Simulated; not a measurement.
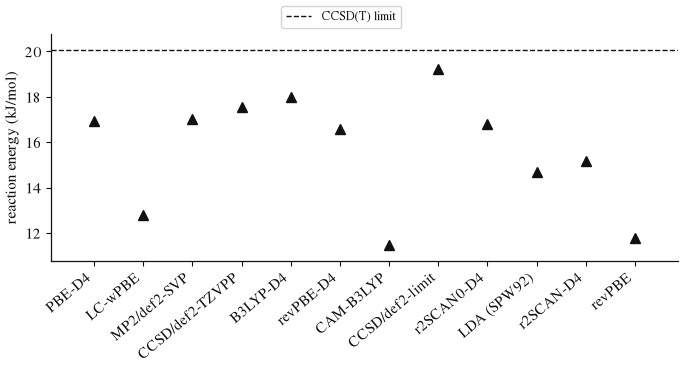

Electronic reaction energy of GaSiH₄SeCl ([SiH3][Se][GaH][Cl]) + H₂S (S) → GaH₂SCl ([SH][GaH][Cl]) + SiH₄Se ([SiH3][SeH]) (SMILES in brackets) at several levels (functionals in def2-TZVPP unless a basis is named), isolated molecules at PBE0-D4 triple-zeta geometries, minima by their frequencies, no zero-point or thermal terms. The line is frozen-core CCSD(T) at the basis limit (MP2 extrapolated from triple and quadruple zeta, plus CCSD(T) less MP2 in a smaller set). No dispersion term is added to LC-wPBE, CAM-B3LYP and revPBE. The distance of MP2/def2-SVP and CCSD/def2-TZVPP to the limit includes basis error.

> What do zero-point energy and temperature add?

Zero-point change 1.5 kJ/mol; at 298.15 K and 1 bar the CCSD(T) limit plus thermal terms gives an enthalpy of reaction of 18.1 and a free energy of 18.1 kJ/mol (harmonic PBE0-D4 modes, ideal gas).

> Give the values.

```
          level  kJ/mol  less CCSD(T) limit
         PBE-D4    16.9                −3.1
        LC-wPBE    12.8                −7.3
   MP2/def2-SVP    17.0                −3.1
CCSD/def2-TZVPP    17.5                −2.5
       B3LYP-D4    18.0                −2.1
      revPBE-D4    16.6                −3.5
      CAM-B3LYP    11.5                −8.6
CCSD/def2-limit    19.2                −0.8
     r2SCAN0-D4    16.8                −3.2
    LDA (SPW92)    14.7                −5.4
      r2SCAN-D4    15.2                −4.9
         revPBE    11.8                −8.3
  CCSD(T) limit    20.1                 0.0
```

Caveats: no scalar relativity up to krypton; outer-core shells are correlated without core-valence functions, which makes the correlated values less sure; one conformer of each flexible molecule.
